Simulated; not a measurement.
# Phonons of CoSi (P2_13) against volume

Wanted: Grüneisen parameters and pressure coefficients of the modes of CoSi (P2_13).

Calculated with an electronic-structure code; DFT LDA, scalar-relativistic, plane waves, PAW; PAW set soft_1.

The database entry behind the starting cell differs from later determinations by our own check (0.1 to 0.3 % short, probably kX units), so it need not match the best structure at ambient conditions.

### 1. Set-up

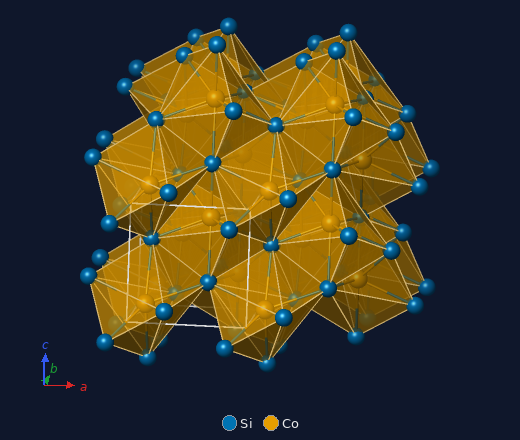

Start, viewed slightly off an axis; silicon blue, cobalt orange. 2×2×2 cells are drawn. Some periodic images of atoms are drawn too.

### 2. A rough relaxation first

The start is far from rest, so a relaxation with loose tolerances brings it close first.

Contents of input.yaml:

```yaml
crystal:
  lattice:
    - [4.438, 0.0, 0.0]
    - [0.0, 4.438, 0.0]
    - [0.0, 0.0, 4.438]
  atoms:
    - { symbol: Si, position: [0.843, 0.843, 0.843] }
    - { symbol: Si, position: [0.657, 0.157, 0.343] }
    - { symbol: Si, position: [0.343, 0.657, 0.157] }
    - { symbol: Si, position: [0.157, 0.343, 0.657] }
    - { symbol: Co, position: [0.14, 0.14, 0.14] }
    - { symbol: Co, position: [0.36, 0.86, 0.64] }
    - { symbol: Co, position: [0.64, 0.36, 0.86] }
    - { symbol: Co, position: [0.86, 0.64, 0.36] }
kpoints:
  mp_grid: { grid: [4, 4, 4] }
hamiltonian:
  xc: lda
  pseudopotentials: { kind: paw, paw: { folder: soft_1 }, xc_functional: pbe }
scf:
  occupations: { method: gaussian, width: 0.1 }
output:
  forces: true
  stress: true
  eigenvalues: true
relax:
  adjacent_minimum: "off"
  f_tol: 0.05
  max_steps: 80
  cell: { stress_tol: 0.5 }
```

The run is started by

```bash
$ dft run input.yaml --threads 4 --pin off --max-ram 16384MiB --backend cpu --events-out ev --progress --plain --runs-dir out
```

Numbers of over 12 decimals in the logs are rounded to 6 here.

The log of the run:

```text
The last accepted step is kept in <dir> (removed where the run ends without a failure and the disk answers)
Engine: dft, aarch64-unknown-linux-gnu
Pseudopotentials: kind: paw
Pseudopotential: Si, paw, valence charge 4, recommended cutoff 420 eV (normal), soft_1/Si.paw
Pseudopotential: Co, paw, valence charge 17, recommended cutoff 420 eV (normal), soft_1/Co.paw
Functional definition: SPW92
[...]
atoms:
    - { symbol: Si, position: [0.842906, 0.842906, 0.842906] }
    - { symbol: Si, position: [0.657094, 0.157094, 0.342906] }
    - { symbol: Si, position: [0.342906, 0.657094, 0.157094] }
    - { symbol: Si, position: [0.157094, 0.342906, 0.657094] }
    - { symbol: Co, position: [0.144923, 0.144923, 0.144923] }
    - { symbol: Co, position: [0.355077, 0.855077, 0.644923] }
    - { symbol: Co, position: [0.644923, 0.355077, 0.855077] }
    - { symbol: Co, position: [0.855077, 0.644923, 0.355077] }
[key lines of the parts left out:]
SCF converged after 6 iterations
Free energy (F): -22691.850932 eV
Fermi energy:    17.480762 eV
P = ⅓ Tr σ = 0.2807 GPa (2.807 kbar)
```

Wall time 6.7 s (4 threads of Arm Neoverse V1, shared host); peak memory 0.39 GiB.

This run has no spin polarisation, although Co can carry a moment.

Relaxation path:

```
step  energy less that of the first step (eV)  largest force component (eV/Å)  pressure (GPa)  volume (Å³)
   1                                   0.0000                          0.0841          -12.70        87.41
   2                                  -0.1750                          0.1111           -5.80        84.56
   3                                  -0.2276                          0.0602            1.20        82.05
   4                                  -0.2302                          0.0303            0.29        82.30
  5*                                  -0.2281                          0.0303            0.28        82.30
```

Relaxation steps marked * repeat the geometry before them on a plane-wave basis chosen anew for their cell, so energy and pressure can jump there.

The run keeps the 12 symmetry operations that it works with, so distortions that break them were not tested.

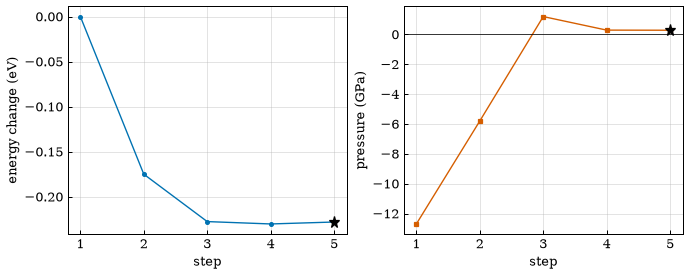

Energy and pressure along the relaxation. Stars mark steps on a basis chosen anew.

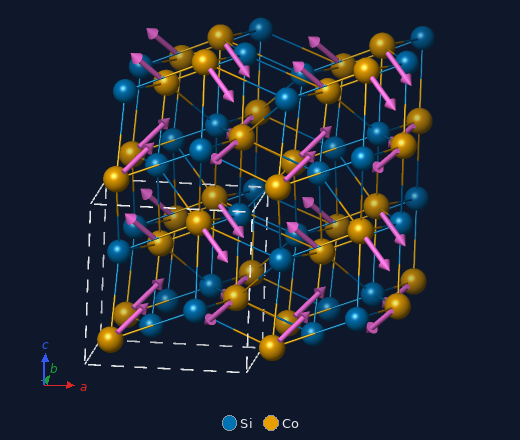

Displacements in the relaxation, exaggerated, measured against the changing cell; the longest in the cell stands for 0.04 Å. 2×2×2 cells are drawn.

```
conventional cell, symmetrised  before  after  change
                         a (Å)   4.438  4.350  -2.0 %
                         b (Å)   4.438  4.350  -2.0 %
                         c (Å)   4.438  4.350  -2.0 %
              volume (Å³/atom)   10.93  10.29  -5.9 %
```

The atoms that moved most (Å, as changes of fractional coordinates times the final cell):

```
atom      dx      dy      dz  length
 Co5   0.021   0.021   0.021   0.037
 Co6  -0.021  -0.021   0.021   0.037
 Co7   0.021  -0.021  -0.021   0.037
 Co8  -0.021   0.021  -0.021   0.037
```

This step gave:

- pressure: 0.2807 GPa
- volume per atom: 10.29 Å³
- gap on the k-mesh: 0 eV

In this step the volume went from 10.93 to 10.29 Å³/atom.

### 3. Relaxation

The cell and atoms are relaxed, since residual forces and stress would shift the frequencies.

Contents of input.yaml:

```yaml
crystal:
  lattice:
    - [4.3497113933, 0.0, 0.0]
    - [0.0, 4.3497113933, 0.0]
    - [0.0, 0.0, 4.3497113933]
  atoms:
    - { symbol: Si, position: [0.8429061792, 0.8429061792, 0.8429061792] }
    - { symbol: Si, position: [0.6570938208, 0.1570938208, 0.3429061792] }
    - { symbol: Si, position: [0.3429061792, 0.6570938208, 0.1570938208] }
    - { symbol: Si, position: [0.1570938208, 0.3429061792, 0.6570938208] }
    - { symbol: Co, position: [0.1449234946, 0.1449234946, 0.1449234946] }
    - { symbol: Co, position: [0.3550765054, 0.8550765054, 0.6449234946] }
    - { symbol: Co, position: [0.6449234946, 0.3550765054, 0.8550765054] }
    - { symbol: Co, position: [0.8550765054, 0.6449234946, 0.3550765054] }
kpoints:
  mp_grid: { grid: [8, 8, 8] }
hamiltonian:
  xc: lda
  pseudopotentials: { kind: paw, paw: { folder: soft_1 }, xc_functional: pbe }
scf:
  occupations: { method: gaussian, width: 0.1 }
output:
  forces: true
  stress: true
  eigenvalues: true
  write_density: true
  write_potential: true
  elf: true
  volumetric_format: npy
relax:
  adjacent_minimum: "off"
  f_tol: 0.005
  max_steps: 80
  cell: { stress_tol: 0.05 }
```

The log of the run:

```text
[...]
Crystal: 8 atoms, lattice volume = 82.296 Å³
Basis set: ecut = 420 eV, 1575 PW (Γ)
Bands: 51, of which v1, the nominal top of the filled ones, is band 42 counted from 1 (41 counted from 0)
Symmetry: 12 space group operations
[...]
k-points: 45 of 512 (time reversal used)
[...]
SCF iter   1: F=—  HF=-22693.250644 eV  |F-HF|=—  |Δ(HF+E_count)|=         —  Δρ=9.78e-2  dr2=8.53e0  ethr=3.10e-3  ⟨swp⟩=6.8  Hψ=8964  notcnv=0  defer=6
[...]
SCF iter   9: F=-22691.841557 eV  HF=-22691.841557 eV  |F-HF|=1.34e-9  |Δ(HF+E_count)|=   1.65e-8  Δρ=1.68e-6  dr2=2.27e-9  ethr=4.86e-11  ⟨swp⟩=6.5  Hψ=14675  notcnv=0
SCF 1 converged in 9 iterations: F = -22691.841557 eV  dr2 = 2.27e-9
[...]
relax step   1: F+E_penalty+E_count = -22691.84155740 eV  Δ(F+E_penalty+E_count) = +0.000e0 eV  max|allowed force component| = 2.950e-2 eV/Å  Δτ_max = 0.0000 Å  P = +0.272 GPa  Ω = 82.296 Å³  (9 SCF iters, dr2 threshold 1.00e-7 eV, accepted)
Crystal: 8 atoms, lattice volume = 82.335 Å³
[...]
SCF iter   6: F=-22691.841811 eV  HF=-22691.841811 eV  |F-HF|=1.46e-11  |Δ(HF+E_count)|=  1.13e-10  Δρ=2.84e-7  dr2=4.05e-11  ethr=1.00e-12  ⟨swp⟩=5.3  Hψ=12691  notcnv=0
SCF 2 converged in 6 iterations: F = -22691.841811 eV  dr2 = 4.05e-11
[...]
relax step   2: F+E_penalty+E_count = -22691.84181086 eV  Δ(F+E_penalty+E_count) = -2.535e-4 eV  max|allowed force component| = 2.296e-2 eV/Å  Δτ_max = 0.0012 Å  P = +0.126 GPa  Ω = 82.335 Å³  energy of the carried Pulay correction = -1.908e-5 eV  (6 SCF iters, dr2 threshold 1.85e-7 eV, accepted)
Crystal: 8 atoms, lattice volume = 82.342 Å³
[...]
SCF iter   6: F=-22691.842196 eV  HF=-22691.842196 eV  |F-HF|=1.22e-9  |Δ(HF+E_count)|=   1.25e-8  Δρ=1.34e-6  dr2=1.64e-9  ethr=3.24e-11  ⟨swp⟩=6.0  Hψ=14770  notcnv=0
SCF 3 converged in 6 iterations: F = -22691.842196 eV  dr2 = 1.64e-9
relax step   3: F+E_penalty+E_count = -22691.84219571 eV  Δ(F+E_penalty+E_count) = -3.849e-4 eV  max|allowed force component| = 1.499e-3 eV/Å  Δτ_max = 0.0046 Å  P = +0.009 GPa  Ω = 82.342 Å³  energy of the carried Pulay correction = -2.289e-5 eV  (6 SCF iters, dr2 threshold 3.94e-8 eV, accepted)
[...]
SCF iter   8: F=-22691.842207 eV  HF=-22691.842207 eV  |F-HF|=7.28e-12  |Δ(HF+E_count)|=  7.28e-12  Δρ=8.69e-9  dr2=3.86e-14  ethr=1.00e-12  ⟨swp⟩=2.9  Hψ=7288  notcnv=0
SCF 4 converged in 8 iterations: F = -22691.842207 eV  dr2 = 3.86e-14
[...]
relax step   4: F+E_penalty+E_count = -22691.84220676 eV  Δ(F+E_penalty+E_count) = -1.105e-5 eV  max|allowed force component| = 1.495e-3 eV/Å  Δτ_max = 0.0000 Å  P = +0.009 GPa  Ω = 82.342 Å³  stress off target by 9.19e-3 GPa  SCF on the basis re-selected at this cell (its energy is not comparable with the rows above)  (8 SCF iters)
basis re-selected at this cell: Δ(F+E_penalty+E_count) = -1.105e-5 eV, ΔP = +0.000 GPa vs the last step (what re-selecting the basis moved, of the pressure what is left beyond the Pulay correction that the steps carried, after the strain that the cell walked since its last selection, with what the two solves' SCF thresholds leave and, on support functions, any second-order correction that the steps lacked; it is no m [...]
SCF converged after 8 iterations
Free energy (F): -22691.842207 eV
[...]
Internal energy: -22691.836127 eV  (E = F + TS)
E sigma→0 (E₀):  -22691.839167 eV
Entropy (-TS):   -0.006080 eV (-0.760 meV/atom)
Fermi energy:    17.466497 eV
[...]
--- Forces (eV/Å), atoms counted from 1 ---
  atom   1  Si     0.00149474     0.00149474     0.00149474
  atom   2  Si    -0.00149474    -0.00149474     0.00149474
  atom   3  Si     0.00149474    -0.00149474    -0.00149474
  atom   4  Si    -0.00149474     0.00149474    -0.00149474
  atom   5  Co    -0.00058143    -0.00058143    -0.00058143
  atom   6  Co     0.00058143     0.00058143    -0.00058143
  atom   7  Co    -0.00058143     0.00058143     0.00058143
  atom   8  Co     0.00058143    -0.00058143     0.00058143
  max |Σ_I F_I| component: 1.02e-16 eV/Å
--- Stress (GPa, compression-positive) ---
        0.009192      -0.000000       0.000000
       -0.000000       0.009192      -0.000000
        0.000000      -0.000000       0.009192
  P = ⅓ Tr σ = 0.0092 GPa (0.092 kbar)
--- Band table (eV; the first three rows and the last of 45) ---
  k-point 0: bands = [... 38 lower, 16.6056, 16.6056, 17.4528, 17.4528, 17.4528, 20.2088, 20.2088, 20.2088, ... 5 higher]
  k-point 1: bands = [... 38 lower, 16.6112, 16.6465, 17.2504, 17.4010, 17.7763, 19.6962, 19.8091, 20.0886, ... 5 higher]
  k-point 2: bands = [... 38 lower, 16.6331, 16.7375, 17.1180, 17.2547, 18.2493, 19.2902, 19.3352, 19.5616, ... 5 higher]
  k-point 44: bands = [... 38 lower, 16.1212, 16.1212, 17.2094, 17.2094, 17.2094, 17.2094, 23.1823, 23.1823, ... 5 higher]
--- Relaxed structure (3 steps of the walk, 3 accepted, 1 SCFs on fresh bases) ---
[...]
cell:  # Å, volume = 82.3425 Å³
    - [4.350522, 0, 0]
    - [0, 4.350522, 0]
    - [0, 0, 4.350522]
  atoms:
    - { symbol: Si, position: [0.843052, 0.843052, 0.843052] }
    - { symbol: Si, position: [0.656948, 0.156948, 0.343052] }
    - { symbol: Si, position: [0.343052, 0.656948, 0.156948] }
    - { symbol: Si, position: [0.156948, 0.343052, 0.656948] }
    - { symbol: Co, position: [0.145693, 0.145693, 0.145693] }
    - { symbol: Co, position: [0.354307, 0.854307, 0.645693] }
    - { symbol: Co, position: [0.645693, 0.354307, 0.854307] }
    - { symbol: Co, position: [0.854307, 0.645693, 0.354307] }
```

Run time: 26 s. Hardware: 4 threads; peak memory 0.48 GiB.

Step by step:

```
step  energy less that of the first step (eV)  largest force component (eV/Å)  pressure (GPa)  volume (Å³)
   1                                   0.0000                          0.0295            0.27        82.30
   2                                  -0.0003                          0.0230            0.13        82.33
   3                                  -0.0006                          0.0015            0.01        82.34
  4*                                  -0.0007                          0.0015            0.01        82.34
```

Relaxation steps marked * repeat the geometry before them on a plane-wave basis chosen anew for their cell, so energy and pressure can jump there.

The run keeps the 12 symmetry operations that it works with, so distortions that break them were not tested.

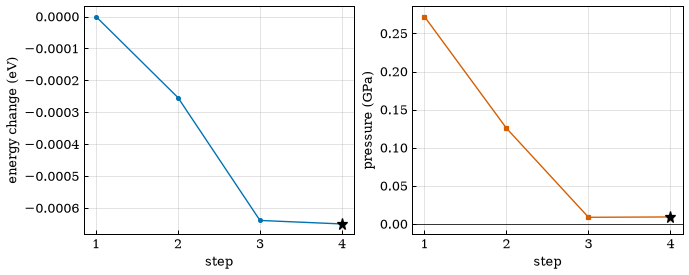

Energy and pressure along the relaxation. Stars mark steps on a basis chosen anew.

```
conventional cell, symmetrised  before  after  change
                         a (Å)   4.350  4.351  +0.0 %
                         b (Å)   4.350  4.351  +0.0 %
                         c (Å)   4.350  4.351  +0.0 %
              volume (Å³/atom)   10.29  10.29  +0.1 %
```

Numbers from this step:

```yaml
pressure: 0.009192 GPa
```

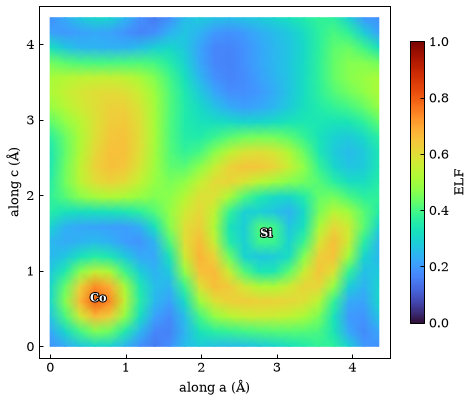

ELF in the ac plane at fractional y = 0.146, with atoms of Si and Co within 0.2 Å of it. It is the smooth field of the valence electrons, not physical close to the nuclei.

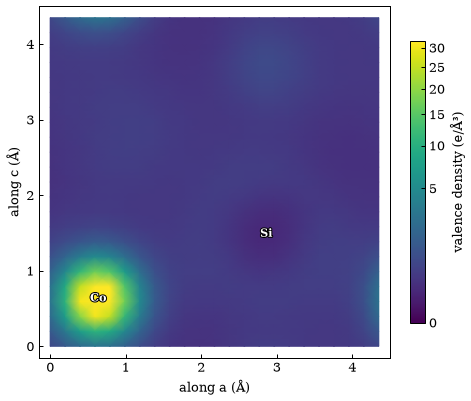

Valence density in the ac plane at fractional y = 0.146, with atoms of Si and Co within 0.2 Å of it. It is the smooth field of the valence electrons, not physical close to the nuclei. The colour scale is stretched toward low values.

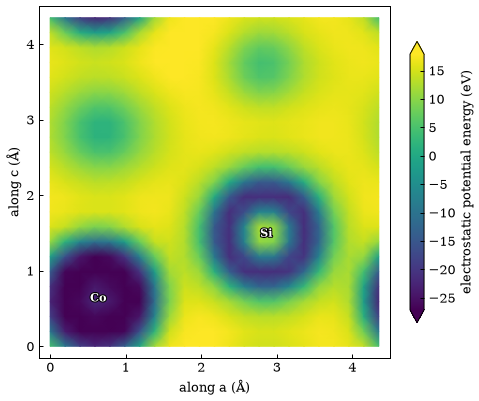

Electrostatic potential energy in the ac plane at fractional y = 0.146, with atoms of Si and Co within 0.2 Å of it. With pseudopotentials it is smooth inside the atoms' cores, unlike the true potential.

In this step the volume went from 10.29 to 10.29 Å³/atom.

### 4. Tight relaxation

Phonons need small forces and stress, so the relaxation is finished with tight tolerances on 8×8×8 k points.

Contents of input.yaml:

```yaml
crystal:
  lattice:
    - [4.3505215298, 0.0, 0.0]
    - [0.0, 4.3505215298, 0.0]
    - [0.0, 0.0, 4.3505215298]
  atoms:
    - { symbol: Si, position: [0.8430521802, 0.8430521802, 0.8430521802] }
    - { symbol: Si, position: [0.6569478198, 0.1569478198, 0.3430521802] }
    - { symbol: Si, position: [0.3430521802, 0.6569478198, 0.1569478198] }
    - { symbol: Si, position: [0.1569478198, 0.3430521802, 0.6569478198] }
    - { symbol: Co, position: [0.1456934648, 0.1456934648, 0.1456934648] }
    - { symbol: Co, position: [0.3543065352, 0.8543065352, 0.6456934648] }
    - { symbol: Co, position: [0.6456934648, 0.3543065352, 0.8543065352] }
    - { symbol: Co, position: [0.8543065352, 0.6456934648, 0.3543065352] }
kpoints:
  mp_grid: { grid: [8, 8, 8] }
hamiltonian:
  xc: lda
  pseudopotentials: { kind: paw, paw: { folder: soft_1 }, xc_functional: pbe }
scf:
  occupations: { method: methfessel_paxton, width: 0.2 }
output:
  forces: true
  stress: true
  eigenvalues: true
relax:
  adjacent_minimum: "off"
  f_tol: 0.001
  max_steps: 60
  cell: { stress_tol: 0.01 }
```

The log of the run:

```text
[...]
Crystal: 8 atoms, lattice volume = 82.342 Å³
Basis set: ecut = 420 eV, 1575 PW (Γ)
Bands: 51, of which v1, the nominal top of the filled ones, is band 42 counted from 1 (41 counted from 0)
Symmetry: 12 space group operations
[...]
k-points: 45 of 512 (time reversal used)
[...]
atoms:
    - { symbol: Si, position: [0.843059, 0.843059, 0.843059] }
    - { symbol: Si, position: [0.656941, 0.156941, 0.343059] }
    - { symbol: Si, position: [0.343059, 0.656941, 0.156941] }
    - { symbol: Si, position: [0.156941, 0.343059, 0.656941] }
    - { symbol: Co, position: [0.145706, 0.145706, 0.145706] }
    - { symbol: Co, position: [0.354294, 0.854294, 0.645706] }
    - { symbol: Co, position: [0.645706, 0.354294, 0.854294] }
    - { symbol: Co, position: [0.854294, 0.645706, 0.354294] }
[key lines of the parts left out:]
SCF converged after 5 iterations
Free energy (F): -22691.833492 eV
Fermi energy:    17.443958 eV
P = ⅓ Tr σ = 0.0019 GPa (0.019 kbar)
```

Elapsed: 21 s, on 4 threads; peak memory 0.47 GiB.

Little changed from the start: no atom moved by 0.005 Å and no cell edge by 0.1 %.

This step gave:

- pressure: 0.001913 GPa

The largest force component left is 0.21 meV/Å and the pressure is 0.002 GPa, within the tolerances set. The cell now holds 10.29 Å³/atom.

[end of part 1 of 3]

[Logs are printed without paths, hosts, clocks, repeated set-up lines and the standing remarks that a program may print on its own settings, such as how far it seeks lower states.]

[Hosts, paths, dates, database ids (printed as entryN), source tags and the programs' standing remarks are cut or masked in the printed files.]
